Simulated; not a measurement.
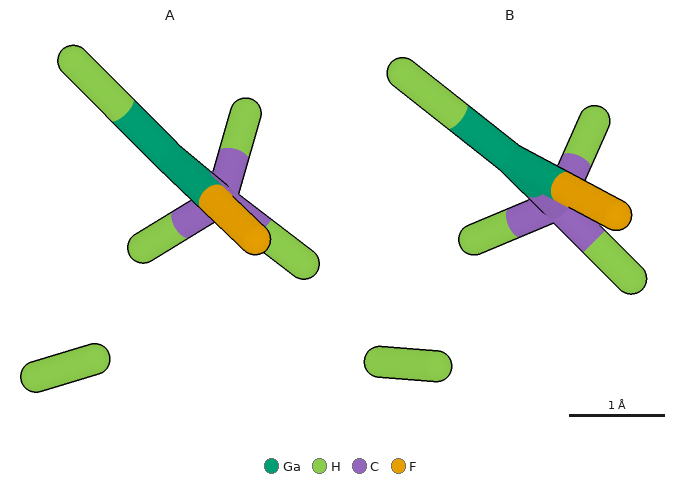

Two geometries of CH$_{6}$FGa, drawn at one scale. One is the start of a relaxation, the other its converged end. The picture is a stick view, seen from a free direction.

Theory: RKS PBE0-D4/def2-SVP. (no spin polarisation; force threshold 0.03 eV/Å; at most 50 steps)

> Which of the two is the end point?

Structure B is the relaxed one. The run was meant to prepare an end point of a later path (reaction) calculation, from a guessed geometry; whether the relaxed structure still is that end point isn't judged here. The largest move after the best rigid fit is that of the F atom, 0.35 Å. Largest moves by element: F 0.35 Å, H 0.28 Å, C 0.07 Å, Ga 0.05 Å. Near-neighbour distances that change, for instance: H–H 0.721 → 0.764 Å, F–Ga 1.736 → 1.771 Å. After 11 accepted moves (15 points after the start) the energy has fallen by 0.091 eV. The largest force component goes from 1.7 to 0.0082 eV/Å. The line search rejected the trial steps at points 2, 10, 12, 14 of the run, counted from 0. The forces were under the threshold at step 8 (counted from 0), but the run went on from there. The run took 26 s on 2 threads of Arm Neoverse V2, on a shared host, peak memory 0.18 GiB.
